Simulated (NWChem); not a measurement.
# CuCl: energy and gradient calculation

System: CuCl, SMILES [Cl][Cu].
Method: CAM-B3LYP/cc-pVTZ, RKS (NWChem 7.3.0).

The run did not end well. The geometry comes from this level: PBE0-D4/def2-TZVP.

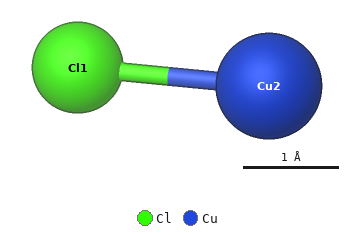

*The structure as given in the input (ball-and-stick view, seen at a tilt; atoms are numbered from 1 in the order of the input). Sticks mark near contacts.*

### The input
```
start clcu
title "ClCu"
memory total 2200 mb
charge 0
geometry units angstrom noautosym nocenter noautoz
  Cl       0.898300      -0.345200       0.446400
  Cu      -0.868800       0.285000      -0.442400
end
basis spherical bse
  * library cc-pVTZ
end
dft
  xc xcamb88 1.00 lyp 0.81 vwn_5 0.19 hfexch 1.00
  cam 0.33 cam_alpha 0.19 cam_beta 0.46
  mult 1
  grid fine
  convergence energy 1e-08
  direct
  iterations 100
  mulliken
end
task dft gradient
```

Run on 1 thread of Intel Xeon (Sapphire Rapids), 16 GiB of memory available, shared host.

Command:
```bash
nwchem clcu.nw > clcu.out
```

### What the program printed
```
Northwest Computational Chemistry Package (NWChem) 7.3.0
             --------------------------------------------------------

           Job information
           ---------------

    nwchem branch   = 7.3.0
    use scalapack   = T
    input           = clcu.nw
    prefix          = clcu.
    data base       = ./clcu.db
    status          = startup
    nproc           =        1

           Memory information
           ------------------

    heap     =     72089596 doubles =      550.0 Mbytes
    stack    =     72089601 doubles =      550.0 Mbytes
    global   =    144179200 doubles =     1100.0 Mbytes (distinct from heap & stack)
    total    =    288358397 doubles =     2200.0 Mbytes
    verify   = yes
    hardfail = no

           Directory information
           ---------------------

  0 permanent = .
  0 scratch   = .

                                NWChem Input Module
                                -------------------

                                       ClCu
                                       ----

 Scaling coordinates for geometry "geometry" by  1.889725989
 (inverse scale =  0.529177249)

                             Geometry "geometry" -> ""
                             -------------------------

 Output coordinates in angstroms (scale by  1.889725989 to convert to a.u.)

  No.       Tag          Charge          X              Y              Z
 ---- ---------------- ---------- -------------- -------------- --------------
    1 Cl                  17.0000     0.89830000    -0.34520000     0.44640000
    2 Cu                  29.0000    -0.86880000     0.28500000    -0.44240000

      Atomic Mass
      -----------

      Cl                34.968850
      Cu                62.929800

 Effective nuclear repulsion energy (a.u.)     125.6670863935

            Nuclear Dipole moment (a.u.)
            ----------------------------
        X                 Y               Z
 ---------------- ---------------- ----------------
   -18.7538296833     4.5289173042    -9.9036759610

            XYZ format geometry
            -------------------
     2
 geometry
 Cl                    0.89830000    -0.34520000     0.44640000
 Cu                   -0.86880000     0.28500000    -0.44240000

 ==============================================================================
                                internuclear distances
 ------------------------------------------------------------------------------
       center one      |      center two      | atomic units |  angstroms
 ------------------------------------------------------------------------------
    2 Cu               |   1 Cl               |     3.92306  |     2.07600
 ------------------------------------------------------------------------------
                         number of included internuclear distances:          1
 ==============================================================================

 Summary of "ao basis" -> "" (spherical)
 ------------------------------------------------------------------------------
       Tag                 Description            Shells   Functions and Types
 ---------------- ------------------------------  ------  ---------------------
 *                          cc-pVTZ                   on all atoms

                                 NWChem DFT Module
                                 -----------------

                                       ClCu

                      Basis "ao basis" -> "ao basis" (spherical)
                      -----
  [basis functions not shown]

 Summary of "ao basis" -> "ao basis" (spherical)
 ------------------------------------------------------------------------------
       Tag                 Description            Shells   Functions and Types
 ---------------- ------------------------------  ------  ---------------------
 Cl                         cc-pVTZ                 12       34   5s4p2d1f
 Cu                         cc-pVTZ                 20       68   7s6p4d2f1g

 Summary of "ao basis" -> "ao basis" (spherical)
 ------------------------------------------------------------------------------
       Tag                 Description            Shells   Functions and Types
 ---------------- ------------------------------  ------  ---------------------
 Cl                         cc-pVTZ                 12       34   5s4p2d1f
 Cu                         cc-pVTZ                 20       68   7s6p4d2f1g

  int_init: cando_txs set to always be  F
  Caching 1-el integrals
  itol2e modified to match energy
  convergence criterion.
  tol_rho modified to match energy
  convergence criterion.

            General Information
            -------------------
          SCF calculation type: DFT
          Wavefunction type:  closed shell.
          No. of atoms     :     2
          No. of electrons :    46
           Alpha electrons :    23
            Beta electrons :    23
          Charge           :     0
          Spin multiplicity:     1
          Use of symmetry is: off; symmetry adaption is: off
          Maximum number of iterations: 100
          This is a Direct SCF calculation.
          AO basis - number of functions:   102
                     number of shells:    32
          Convergence on energy requested:  1.00D-08
          Convergence on density requested:  1.00D-05
          Convergence on gradient requested:  5.00D-04

              XC Information
              --------------
                     Hartree-Fock (Exact) Exchange  1.000
                   CAM-Becke88 Exchange Functional  1.000
                      VWN V Correlation Functional  0.190 local
              Lee-Yang-Parr Correlation Functional  0.810

           Range-Separation Parameters
           ---------------------------
           Alpha           :  0.19
           Beta            :  0.46
           Gamma           :  0.33
           Short-Range HF  :     F

             Grid Information
             ----------------
          Grid used for XC integration:  fine
          Radial quadrature: Mura-Knowles
          Angular quadrature: Lebedev.
          Tag              B.-S. Rad. Rad. Pts. Rad. Cut. Ang. Pts.
          ---              ---------- --------- --------- ---------
          Cl                  1.00      123          10.0       770
          Cu                  1.35      140           8.0       974
          Grid pruning is: on
          Number of quadrature shells:   263
          Spatial weights used:  Erf1

          Convergence Information
          -----------------------
          Convergence aids based upon iterative change in
          total energy or number of iterations.
          Levelshifting, if invoked, occurs when the
          HOMO/LUMO gap drops below (HL_TOL):  1.00D-02
          DIIS, if invoked, will attempt to extrapolate
          using up to (NFOCK): 10 stored Fock matrices.

                    Damping( 0%)  Levelshifting(0.5)       DIIS
                  --------------- ------------------- ---------------
          dE  on:    start            ASAP                start
          dE off:    2 iters        100 iters           100 iters

      Screening Tolerance Information
      -------------------------------
          Density screening/tol_rho:  1.00D-11
          AO Gaussian exp screening on grid/accAOfunc:  18
          CD Gaussian exp screening on grid/accCDfunc:  20
          XC Gaussian exp screening on grid/accXCfunc:  20
          Schwarz screening/accCoul:  1.00D-09

      Superposition of Atomic Density Guess
      -------------------------------------

 Sum of atomic energies:       -2098.44588545

      Non-variational initial energy
      ------------------------------

 Total energy =   -2098.212695
 1-e energy   =   -3169.171505
 2-e energy   =     945.291724
 HOMO         =      -0.448479
 LUMO         =      -0.170312

   Time after variat. SCF:     52.9

     ---------------------------------------------
      Total Density - Mulliken Population Analysis
     ---------------------------------------------

    Atom       Charge   Shell Charges
 -----------   ------   -------------------------------------------------------
    1 Cl  17    17.52   2.00  1.88  0.19  1.18  0.70  5.82  1.09  3.04  1.59  0.00  0.02  0.00
    2 Cu  29    28.48   2.00  2.00  2.00  0.09  0.26  0.02  0.05  6.00  6.00  0.01  0.18 -0.11  0.02  9.65  0.01  0.02  0.30  0.00  0.00  0.00
   Time prior to 1st pass:     52.9

 Grid_pts file          = ./clcu.gridpts.0
 Record size in doubles =  12289        No. of grid_pts per rec  =   3070
 Max. records in memory =     93        Max. recs in file   = *********

           Memory utilization after 1st SCF pass:
           Heap Space remaining (MW):       37.39            37390148
          Stack Space remaining (MW):       72.09            72088964

   convergence    iter        energy       DeltaE   RMS-Dens  Diis-err    time
 ---------------- ----- ----------------- --------- --------- ---------  ------
 d= 0,ls=0.0,diis     1  -2100.7779870629 -2.23D+03  1.96D-02  2.94D+00   170.6
 d= 0,ls=0.0,diis     2  -2099.3818292930  1.40D+00  1.47D-02  4.01D+01   302.7
 d= 0,ls=0.0,diis     3  -2100.9387715849 -1.56D+00  1.26D-03  5.72D-02   435.5
 d= 0,ls=0.0,diis     4  -2100.9403346562 -1.56D-03  5.53D-04  1.89D-02   571.1
```

### Outcome

| quantity | value |
| --- | --- |
| outcome | stopped at the time limit |
| basis functions | 102 |
| wall time | 9.6 min |
| peak memory | 0.3 GiB |

The run was cut off by its time limit, so the output is incomplete.
